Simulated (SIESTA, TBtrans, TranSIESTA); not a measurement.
# Transport through 2 layers of 1T-ZrSe2 between Ca(111) leads, the lead typed as fcc

Aim: how much does the transmission of 2 layers of 1T-ZrSe2 between Ca(111) leads, the lead typed as fcc hang on the level of theory, and what does each level cost? The current runs along the third cell vector; the first and last atoms are layers of the leads.

Calculated with SIESTA 5.4.2, TranSIESTA 5.4.2 and TBtrans 5.4.2; PBE, numerical atomic orbitals (DZP), PseudoDojo norm-conserving files converted to PSML; other levels are named step by step, in the first sound run; inputs show where later runs differ.

## (1) Starting point

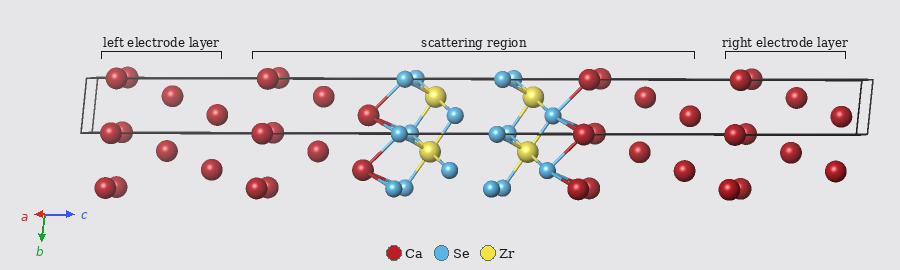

The starting structure, seen from the side, with the c axis across the page (calcium red, selenium blue, zirconium yellow). 1×2×1 cells are drawn. Bonds to atoms that aren't drawn are left out. Some periodic images of atoms are drawn too.

The cell holds 18 atoms: 12 Ca, 4 Se and 2 Zr. Cell: a = 3.903 Å, b = 3.903 Å, c = 49.017 Å, α = 90.0°, β = 90.0°, γ = 60.0°. Regions: left electrode layer, 3 atoms (3 Ca); scattering region, 12 atoms (6 Ca, 4 Se and 2 Zr); right electrode layer, 3 atoms (3 Ca). The structure's axis is c.

Coordinates:

```cif
data_structure
_symmetry_space_group_name_H-M 'P 1'
_symmetry_Int_Tables_number 1
_cell_length_a 3.9032
_cell_length_b 3.9032
_cell_length_c 49.0167
_cell_angle_alpha 90.000
_cell_angle_beta 90.000
_cell_angle_gamma 60.000
_cell_volume 646.73
loop_
_atom_site_label
_atom_site_type_symbol
_atom_site_fract_x
_atom_site_fract_y
_atom_site_fract_z
_atom_site_occupancy
Ca1 Ca 0.00000 0.00000 0.03251 1
Ca2 Ca 0.33333 0.33333 0.09753 1
Ca3 Ca 0.66667 0.66667 0.16255 1
Ca4 Ca 0.00000 0.00000 0.22756 1
Ca5 Ca 0.33333 0.33333 0.29258 1
Ca6 Ca 0.66667 0.66667 0.35760 1
Se7 Se 0.00000 0.00000 0.40452 1
Zr8 Zr 0.33333 0.33333 0.43696 1
Se9 Se 0.66667 0.66667 0.46940 1
Se10 Se 0.00000 0.00000 0.53060 1
Zr11 Zr 0.33333 0.33333 0.56304 1
Se12 Se 0.66667 0.66667 0.59548 1
Ca13 Ca 0.00000 0.00000 0.64240 1
Ca14 Ca 0.33333 0.33333 0.70742 1
Ca15 Ca 0.66667 0.66667 0.77244 1
Ca16 Ca 0.00000 0.00000 0.83745 1
Ca17 Ca 0.33333 0.33333 0.90247 1
Ca18 Ca 0.66667 0.66667 0.96749 1
```

## (2) Bulk run of the lead

The half-infinite leads enter through self-energies, which come from the Hamiltonian of one bulk principal layer. This run also gives the lead's Fermi level, to which the junction is matched.

ELEC.fdf reads:

```
SystemLabel ELEC
NumberOfAtoms 3
NumberOfSpecies 3
%block ChemicalSpeciesLabel
  1 20 Ca
  2 34 Se
  3 40 Zr
%endblock ChemicalSpeciesLabel
LatticeConstant 1.0 Ang
%block LatticeVectors
  3.903229 0.000000 0.000000
  1.951615 3.380296 0.000000
  0.000000 0.000000 9.560920
%endblock LatticeVectors
AtomicCoordinatesFormat Ang
%block AtomicCoordinatesAndAtomicSpecies
  0.000000 0.000000 1.593487 1
  1.951615 1.126765 4.780460 1
  3.903229 2.253531 7.967434 1
%endblock AtomicCoordinatesAndAtomicSpecies
XC.Functional GGA
XC.Authors PBE
PAO.BasisSize DZP
PAO.EnergyShift 0.01 Ry
PAO.SplitNorm 0.15
Mesh.Cutoff 300 Ry
ElectronicTemperature 300 K
Spin non-polarized
MaxSCFIterations 200
SCF.MustConverge true
SCF.DM.Tolerance 0.0001
SCF.H.Tolerance 0.001 eV
SCF.Mixer.Method Pulay
SCF.Mixer.Weight 0.05
SCF.Mixer.History 10
WriteMullikenPop 1
%block kgrid.MonkhorstPack
  8 0 0 0.0
  0 8 0 0.0
  0 0 10 0.0
%endblock kgrid.MonkhorstPack
Diag.ParallelOverK true
TS.HS.Save true
TS.DE.Save true
```

Command:

```
$ OMP_NUM_THREADS=1 mpirun -n 4 siesta ELEC.fdf > dzp.lead.out
```

The program printed:

```text
[set-up: chosen lines alone; mixer, timer, moment and ruler lines and repeats of a warning are left out throughout]
                           *  WELCOME TO SIESTA  *
reinit: Reading from file ELEC.fdf
reinit: System Label: ELEC
Semicore shell(s) with  8 electrons included in the valence for Ca
Semicore shell(s) with 10 electrons included in the valence for Se
Semicore shell(s) with  8 electrons included in the valence for Zr
%block PAO.Basis                 # Define Basis set
# WARNING: This information might be incomplete!
Ca                    4                    # Species label, number of l-shells
 n=3   0   1                         # n, l, Nzeta
   3.189
   1.000
 n=4   0   2                         # n, l, Nzeta
   8.412      6.393
   1.000      1.000
 n=3   1   1                         # n, l, Nzeta
   3.626
   1.000
 n=4   1   1                         # n, l, Nzeta
   8.412
   1.000
Se                    4                    # Species label, number of l-shells
 n=4   0   2                         # n, l, Nzeta
   4.566      3.195
   1.000      1.000
 n=4   1   2                         # n, l, Nzeta
   5.831      4.139
   1.000      1.000
 n=3   2   1                         # n, l, Nzeta
   2.360
   1.000
 n=4   2   1                         # n, l, Nzeta
   5.831
   1.000
Zr                    5                    # Species label, number of l-shells
 n=4   0   1                         # n, l, Nzeta
   3.170
   1.000
 n=5   0   2                         # n, l, Nzeta
   7.890      5.955
   1.000      1.000
 n=4   1   1                         # n, l, Nzeta
   3.633
   1.000
 n=5   1   1                         # n, l, Nzeta
   7.890
   1.000
 n=4   2   2                         # n, l, Nzeta
   6.204      4.343
   1.000      1.000
%endblock PAO.Basis
siesta: System type = bulk
initatomlists: Number of atoms, orbitals, and projectors:      3    27    54
redata: Spin configuration                          = none
redata: Mesh Cutoff                                 =   300.0000 Ry
redata: Max. number of SCF Iter                     =      200
Total number of electrons:    30.000000
siesta: k-grid: Number of k-points = 360
Attempting to read DM from file... Failed...
InitMesh: MESH = 36 x 36 x 100 = 129600
InitMesh: Mesh cutoff (required, used) =   300.000   302.345 Ry
[...]
iscf     Eharris(eV)        E_KS(eV)     FreeEng(eV)     dDmax    Ef(eV) dHmax(eV)
   scf:    1    -3149.948983    -3156.139180    -3156.144256  0.453976 -3.015260  2.284363
   scf:    2    -3156.177379    -3156.158341    -3156.163428  0.010635 -3.021040  2.142447
   scf:    3    -3156.401813    -3156.292392    -3156.297595  0.144338 -3.104606  0.026425
   scf:    4    -3156.287525    -3156.290177    -3156.295389  0.018648 -3.119076  0.280747
   scf:    5    -3156.294271    -3156.292403    -3156.297604  0.016437 -3.110734  0.015495
   scf:    6    -3156.292416    -3156.292410    -3156.297611  0.000825 -3.110572  0.002522
mix: Pulay -- inversion failed, > SVD [rank/size] 3 / 5
   scf:    7    -3156.292410    -3156.292410    -3156.297611  0.000156 -3.110487  0.000029
   scf:    8    -3156.292410    -3156.292410    -3156.297611  0.000001 -3.110486  0.000026
SCF Convergence by DM+H criterion
max |DM_out - DM_in|         :     0.0000007185
max |H_out - H_in|      (eV) :     0.0000261075
SCF cycle converged after 8 iterations
[...]
siesta: E_KS(eV) =            -3156.2924
[...]
Max    0.000479    constrained
[...]
siesta: Final energy (eV):
siesta:  Band Struct. =    -806.712752
siesta:       Kinetic =    1058.421541
siesta:       Hartree =     788.598043
siesta:         Edftu =       0.000000
siesta:       Eso     =       0.000000
siesta:    Ext. field =       0.000000
siesta:         Exch. =    -551.104997
siesta:         Corr. =     -40.062578
siesta:     Bulk bias =       0.000000
siesta:   Exch.-corr. =    -591.167575
siesta:  Ion-electron =   -2885.791706
siesta:       Ion-ion =   -1526.352713
siesta:       Ekinion =       0.000000
siesta: D3 dispersion =       0.000000
siesta:         Total =   -3156.292410
siesta:         Fermi =      -3.110486
[...]
WARNING: BASIS_ENTHALPY and BASIS_HARRIS_ENTHALPY files are deprecated. They will be removed in future releases.
[...]
Mulliken Atomic Populations:
Atom #   charge [q] valence [e]  Species
     1     0.000008    9.999992  Ca
     2    -0.000016   10.000016  Ca
     3     0.000008    9.999992  Ca
--------------------
 Total     0.000000
[...]
Job completed
Job completed
```

Wall time 9 s (4 MPI ranks of Intel Xeon at 2.70GHz, shared host); peak memory 0.76 GiB.

Numbers from this step:

```
free energy                                    : -3156.2976 eV
Fermi energy                                   : -3.110 eV
orbitals                                       : 27
largest coupling past the next principal layer : 0 eV
```

SIESTA lists orbital radii in bohr. The longest on the lead's atoms, 8.41 bohr, is 4.45 Å, so two such orbitals overlap up to 8.90 Å; the nearest atoms of layers two apart are 12.95 Å apart. The projectors of the pseudopotentials let the Hamiltonian reach a little farther than the overlap.

A principal layer may touch only the next one. The stored Hamiltonian has no element past the next layer.

[end of part 1 of 5]

[Logs are printed without paths, hosts, clocks, repeated set-up lines and the standing remarks that a program may print on its own settings, such as how far it seeks lower states.]

[Hosts, paths, dates, database ids (printed as entryN), source tags and the programs' standing remarks are cut or masked in the printed files.]

[The hand estimate by Mott's formula is printed only where it lies within 25 % of the full integral.]
